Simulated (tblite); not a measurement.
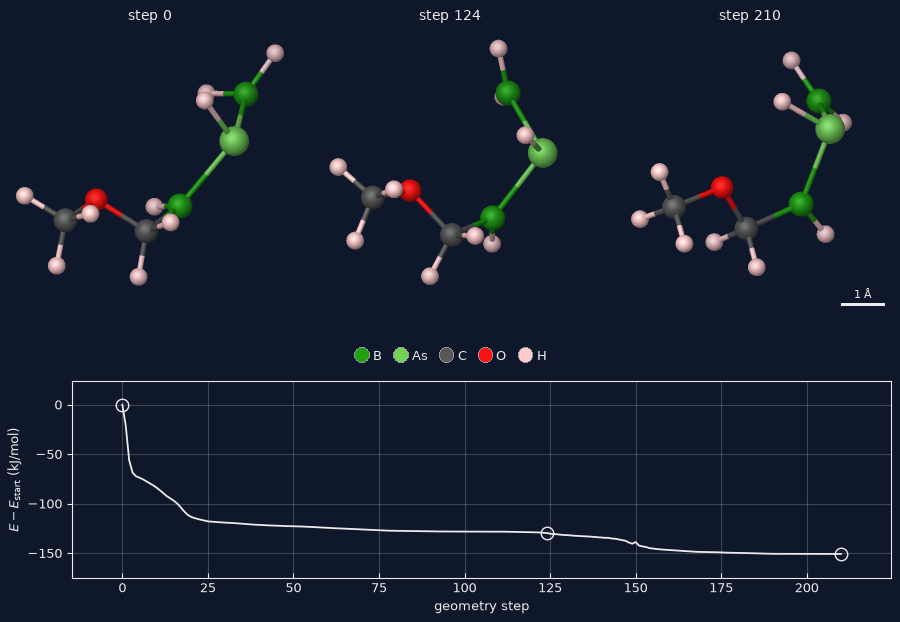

Frames of a relaxation of C2H9AsB2O, marked on the history of the run. A ball-and-stick model, seen from a free direction.

These are results of GFN2-xTB geometry optimisation, gas phase in tblite 0.8.0, not measurements. 

Describe the path.

An H atom moves most after the best rigid fit: 1.98 Å. Largest moves by element: H 1.98 Å, O 0.82 Å, B 0.69 Å, As 0.44 Å, C 0.38 Å. Some distances before and after: As–B 2.045 → 1.939 Å, As–B 2.020 → 1.940 Å, As–H 1.568 → 1.492 Å, C–H 1.130 → 1.104 Å. Bond angles that change, for instance: B–As–B 110.3° → 93.2°, C–O–C 108.1° → 113.7°, B–C–O 106.1° → 110.7°. Over 210 geometry steps the energy falls by 150.8 kJ/mol. Cost: 2.1 s on 1 thread of Arm Neoverse N1 (shared host). From step 0 to 124: an H atom moves most (2.03 Å), energy −129.6 kJ/mol. From step 124 to 210: an H atom moves most (1.39 Å), energy −21.2 kJ/mol.
